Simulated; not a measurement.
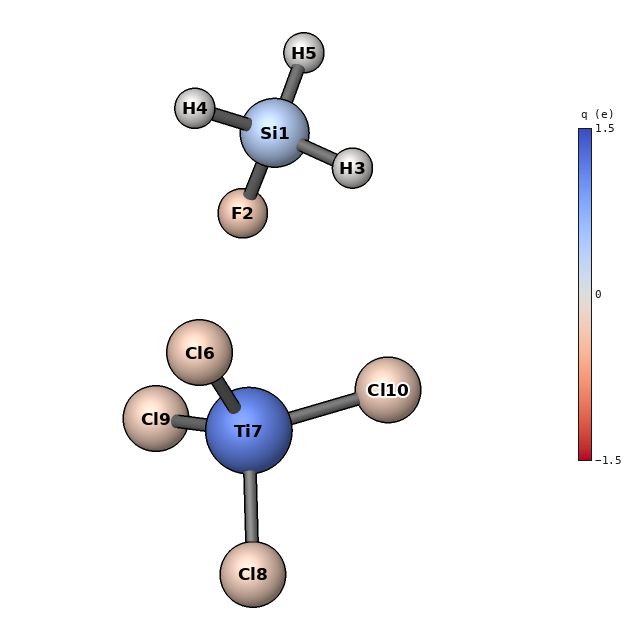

Atoms are coloured by their Mulliken charges. The species is neutral and a spin singlet. The geometry was computed by an optimisation with PBE0-D4/def2-TZVP. No frequency run is at hand to confirm it as a minimum. Method: RKS PBE0-D4/def2-TZVP.

List the Mulliken charges.

| atom | value (e) |
| --- | --- |
| Si1 | 0.37 |
| F2 | −0.31 |
| H3 | −0.01 |
| H4 | −0.02 |
| H5 | −0.02 |
| Cl6 | −0.29 |
| Ti7 | 1.09 |
| Cl8 | −0.26 |
| Cl9 | −0.27 |
| Cl10 | −0.28 |

Mulliken values depend strongly on the basis set and can even reverse the polarity of a bond.

Cost: the PBE0-D4/def2-TZVP relaxation behind this (10 atoms in its input) took 48 s of wall time on one NVIDIA H100 GPU, with 2 threads (processor not recorded). The GPU was shared, so the time is rough. The program was a development build.
